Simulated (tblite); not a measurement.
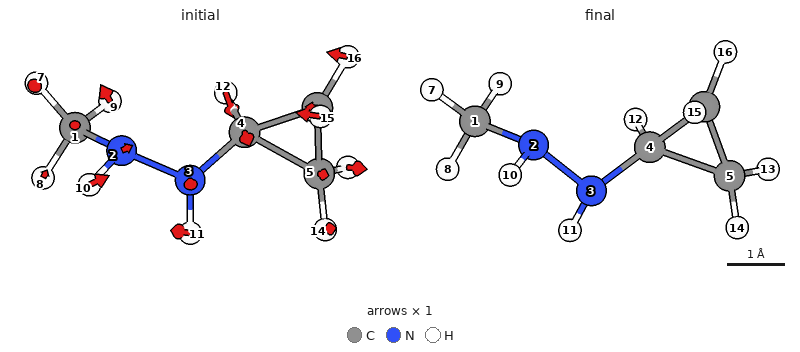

The structure of C4H10N2 before (left) and after (right) a relaxation, at one scale. The red arrows give the displacements, at their true length.

A ball-and-stick model, seen from a free direction.

All numbers below come from GFN2-xTB geometry optimisation, gas phase in tblite 0.8.0. 

Question: What changed between the two?

Answer: The atom that moves furthest after the best rigid fit is an H atom (0.63 Å). Largest moves by element: H 0.63 Å, C 0.40 Å, N 0.33 Å. Some distances before and after: N–N 1.353 → 1.416 Å, C–H 1.141 → 1.092 Å, C–H 1.123 → 1.078 Å, C–C 1.532 → 1.500 Å. Bond angles that change, for instance: C–C–H 111.9° → 119.0°, N–N–H 114.1° → 107.2°, H–C–H 115.0° → 108.5°. Among other motions, torsion angles change about C–N by about 40°, C–N by about 25°, N–N by about 20°. Over 109 geometry steps the energy falls by 0.624 eV.
